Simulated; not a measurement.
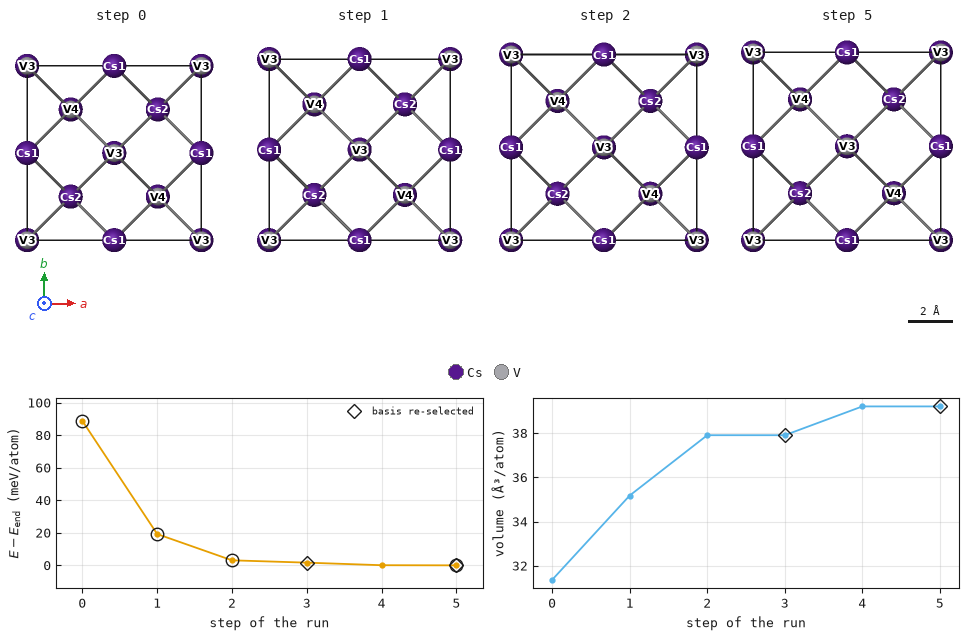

Frames of a relaxation of solid CsV (built on the NaTl (B32)_227 type) (coarse preliminary run), marked on the history of the run. A ball-and-stick model of the conventional cell (4 times the calculation's cell), seen along the c axis. Lengths and directions refer to the drawn axes.

Case: NaTl (B32) type (Fd-3m, No. 227).

All numbers below come from an electronic-structure code, DFT PBE, scalar-relativistic, plane waves, PAW.

Input
```yaml
crystal:
  lattice:
    - [0.0, 3.9734055371, 3.9734055371]
    - [3.9734055371, 0.0, 3.9734055371]
    - [3.9734055371, 3.9734055371, 0.0]
  atoms:
    - { symbol: Cs, position: [0.5, 0.5, 0.5], spin: 0.14 }
    - { symbol: Cs, position: [0.75, 0.75, 0.75], spin: 0.14 }
    - { symbol: V, position: [0.0, 0.0, 0.0], spin: 3.72 }
    - { symbol: V, position: [0.25, 0.25, 0.25], spin: 3.72 }
basis:
  ecutwfc: 420
kpoints:
  mp_grid: { grid: [4, 4, 4] }
hamiltonian:
  xc: pbe
scf:
  occupations: { method: gaussian, width: 0.1 }
  lower_state_search: "off"
output:
  forces: true
  stress: true
  eigenvalues: true
  populations: true
magnetization:
  spin_polarized: true
relax:
  adjacent_minimum: "off"
  f_tol: 0.04
  max_steps: 70
  cell: { stress_tol: 0.4 }
```

Launched with:
```bash
dft run input.yaml --threads 1 --pin off --max-ram 2560MiB --backend cpu --events-out ev --progress --plain --runs-dir out
```

Describe the path.

Answer. The energy falls by 88.8 meV per atom in 3 accepted moves (5 points after the start). All forces vanish by symmetry, so only the cell relaxes. Pressure: 4.43 GPa at the start and −0.01 GPa at the end. At 2 points the geometry stayed and the basis and grid were re-selected for the new cell (energy shift of 1.4 meV per atom at most each time). No atom moves by more than 0.005 Å relative to the cell. The volume changes by +25.0 %, with a = b = c 7.947 → 8.561 Å (+7.7 %). Some distances before and after: Cs1–V4 3.441 → 3.707 Å, V3–V4 3.441 → 3.707 Å, Cs1–Cs2 3.441 → 3.707 Å. The space group stays Fd-3m (No. 227). Energy changes below include the shifts from bases selected anew. From step 0 to 1: volume +12.2 %, energy −69.6 meV per atom. From step 1 to 2: volume +7.8 %, energy −16.2 meV per atom. From step 2 to 5: volume +3.4 %, energy −3.1 meV per atom.

```json
{"step": "0", "E − E(0), meV/atom": "0.00", "pressure, GPa": "4.43", "volume, Å³/atom": "31.366", "note": ""}
{"step": "1", "E − E(0), meV/atom": "-69.60", "pressure, GPa": "1.65", "volume, Å³/atom": "35.179", "note": ""}
{"step": "2", "E − E(0), meV/atom": "-85.75", "pressure, GPa": "0.34", "volume, Å³/atom": "37.907", "note": ""}
{"step": "3", "E − E(0), meV/atom": "-87.18", "pressure, GPa": "0.43", "volume, Å³/atom": "37.907", "note": "same geometry, new basis"}
{"step": "4", "E − E(0), meV/atom": "-88.76", "pressure, GPa": "0.00", "volume, Å³/atom": "39.209", "note": ""}
{"step": "5", "E − E(0), meV/atom": "-88.85", "pressure, GPa": "-0.01", "volume, Å³/atom": "39.209", "note": "same geometry, new basis"}
```

Timing: the PBE cell relaxation behind this (4 atoms in its input) took 30 s (wall time) on one thread of Arm Neoverse V2, with a peak memory of 0.47 GiB. The host was shared with other jobs. The program was a development build.
